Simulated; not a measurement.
CH6FNSSi (SMILES N[SiH2]C(F)S)

```xyz
11

N     0.2489    1.4110    0.7404
Si   -0.8499    0.1909    0.2494
C     0.0794   -1.3056   -0.4677
F     0.6250   -2.0590    0.5748
S     1.3205   -0.7956   -1.6455
H     0.6677    1.4146    1.6549
H     0.2225    2.3295    0.3331
H    -1.7114    0.7430   -0.8250
H    -1.6603   -0.3153    1.3888
H    -0.5970   -1.9652   -1.0216
H     1.7198    0.2947   -0.9613
```

Geometry: PBE0-D4/def2-TZVP.

All numbers below come from RKS PBE0-D4/def2-TZVPP.

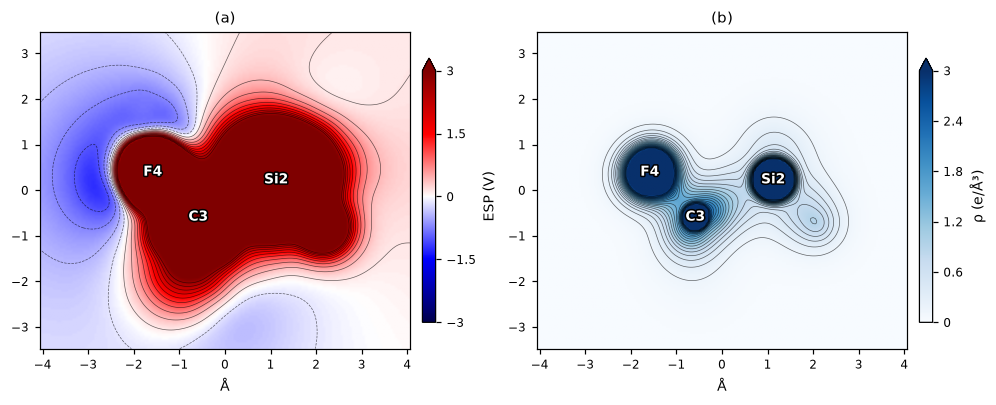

Figure 1. (a) electrostatic potential; (b) total electron density on the plane of atoms Si2, C3 and F4.

### Read the bonding off the picture.

The plane passes through Si, C and F nuclei.
C–F (1.40 Å): ρ at the midpoint is about 2 e/Å³, with its minimum of 1.6 e/Å³ about 0.5 Å from C.
C–Si (1.90 Å): ρ at the midpoint is about 0.97 e/Å³.
In this plane, outside the dense part of the molecule, the potential is most negative (−1.2 V) near F4.

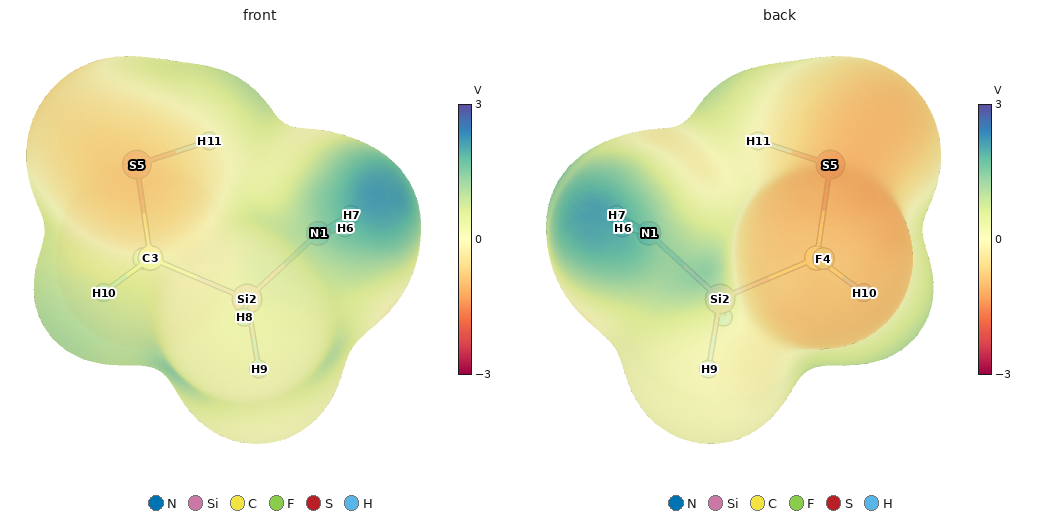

Figure 2. The electrostatic potential painted on the density surface at 0.002 e/bohr³, seen from the front and from behind; red is negative and blue positive.

### Where is the surface potential most negative and most positive?

The most negative region (about −1.2 V) lies over F4, the most positive (about +2.1 V) over H6 and H7.

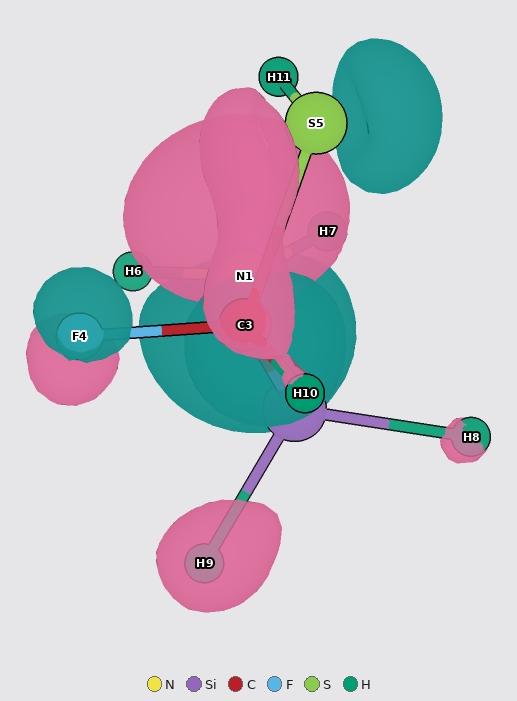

Figure 3. The HOMO−1 at ±0.15 Å⁻³ᐟ² (teal and pink are the two phases), seen at an oblique angle.

### What is the character of this orbital?

It lies mainly on N1 (about 50 %), S5 (about 10 %), Si2 (about 10 %) and C3 (about 10 %). Its energy is −7.83 eV.

Time and hardware: the PBE0-D4/def2-TZVPP single point behind this (11 atoms in its input) took 1.9 s (wall time) on 4 threads of Intel Xeon 6975P-C. Command: `dft run in.yaml --threads 4 --pin off --events-out ev --progress --plain --max-ram 10444MiB`. The host was shared, so the time is rough. The program was a development build.
